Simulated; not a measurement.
# CrCl₃ monolayer: how its atoms lie

CrCl₃ monolayer; a = 5.966 Å in the plane. Cell and atoms were relaxed with PBE with D3(BJ) dispersion.

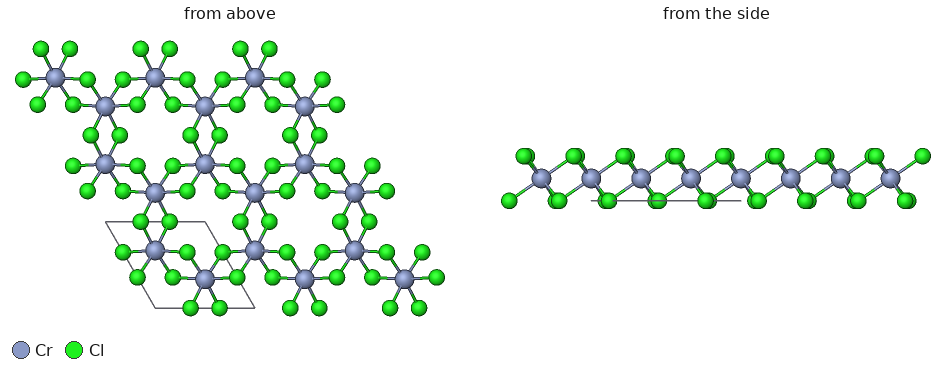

From bottom to top the planes hold Cl, Cr, Cl, and the layer measures 2.67 Å from the lowest to the highest nuclei. Each Cr has six Cl neighbours, 2.35 Å away, at the corners of an octahedron. Seen from above, the upper and lower neighbours of Cr show at different places, turned by about 60°, which tells the octahedron from a prism.

Cost of the run (cell relaxation, PBE-D3(BJ), spin-polarised, CrCl3, 8 atoms, k-mesh 6×6×1, cutoff 420 eV): 91 s of wall time on 4 threads of Arm Neoverse V1, shared host.
